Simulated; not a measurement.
System: C₄H₃CoN₂O₃.

Input

```
crystal:
  periodic: [false, false, false]
  atoms:
    - {symbol: Co, position_ang: [0.654084, 1.202212, 0.647836]}
    - {symbol: N, position_ang: [0.663863, 1.263546, 2.288216]}
    - {symbol: O, position_ang: [0.685576, 1.336612, 3.444767]}
    - {symbol: C, position_ang: [2.252725, 1.174433, -0.137708]}
    - {symbol: O, position_ang: [3.296995, 1.166799, -0.622315]}
    - {symbol: C, position_ang: [-0.191447, 2.541073, -0.168103]}
    - {symbol: O, position_ang: [-0.734736, 3.423513, -0.669631]}
    - {symbol: C, position_ang: [-0.162430, -0.283488, -0.051476]}
    - {symbol: N, position_ang: [-0.689721, -1.248612, -0.472255]}
    - {symbol: C, position_ang: [-1.316211, -2.408056, -0.964054]}
    - {symbol: H, position_ang: [-0.744614, -3.303863, -0.674960]}
    - {symbol: H, position_ang: [-1.378026, -2.370246, -2.062730]}
    - {symbol: H, position_ang: [-2.336037, -2.493933, -0.557588]}
basis:
  gaussian: {orbitals: def2-TZVP, initial_orbitals: start.molden}
hamiltonian: {xc: pbe0, dispersion: d4}
scf: {omitted_lower_state_checks: [starts]}
output: {orbitals: {seedname: orbitals}}
```

Command:

```sh
dft run in.yaml --threads 4 --pin off --events-out ev --progress --plain --max-ram 4787MiB
```

Geometry: r2SCAN-D4/def2-SVP.

All numbers below come from RKS PBE0-D4/def2-TZVP.

**Predict the electron density and electron localisation function between the atoms.**

C–O (1.15 Å): ρ is about 4 e/Å³ halfway; the ELF peaks at about 0.85 between the atoms (a multiple bond).
C–N (1.18 Å): ρ is about 3.4 e/Å³ halfway; the ELF peaks at about 0.85 between the atoms; a short, multiple covalent bond.
C–Co (1.78 Å): ρ is about 1 e/Å³ halfway; the ELF peaks at about 0.90 in the valence shell of C, 0.6 Å from its nucleus, and is about 0.25 at the midpoint.
C–H (1.10 Å): ρ at the midpoint is about 2 e/Å³; the ELF climbs to about 1 towards the hydrogen, as it does in any bond to H; an ordinary covalent bond to hydrogen.

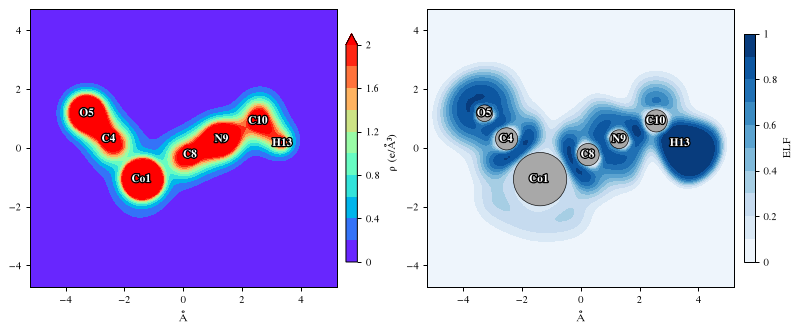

Computed electron density and electron localisation function on the plane of atoms N9, C10 and H13, in this order. Grey discs cover the atomic cores in the ELF map. 

Cost: the PBE0-D4/def2-TZVP single point behind this (13 atoms in its input) took 12 s of wall time on 4 threads of Arm Neoverse V1. The host was shared with other jobs. The program was a development build.
